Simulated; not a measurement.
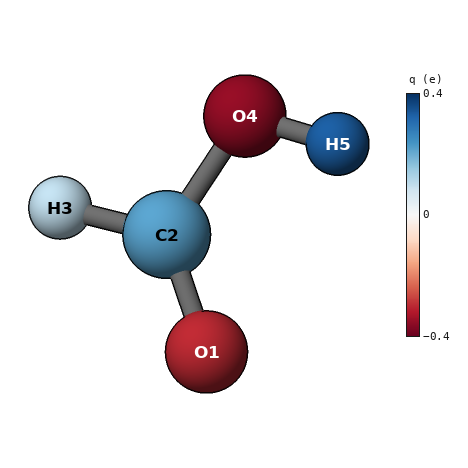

Atoms are coloured by their Mulliken charges. The geometry was computed by an optimisation with PBE0-D4/def2-TZVP. Method: RKS PBE0-D4/def2-TZVP.

Give the Mulliken charges atom by atom.

```json
{"atom": "O1", "value (e)": "−0.30"}
{"atom": "C2", "value (e)": "0.22"}
{"atom": "H3", "value (e)": "0.10"}
{"atom": "O4", "value (e)": "−0.35"}
{"atom": "H5", "value (e)": "0.33"}
```

Mulliken values depend strongly on the basis set and can even reverse the polarity of a bond.

The PBE0-D4/def2-TZVP relaxation behind this (5 atoms in its input) took 3.4 s of wall time on 2 threads (processor not recorded). The program was a development build.
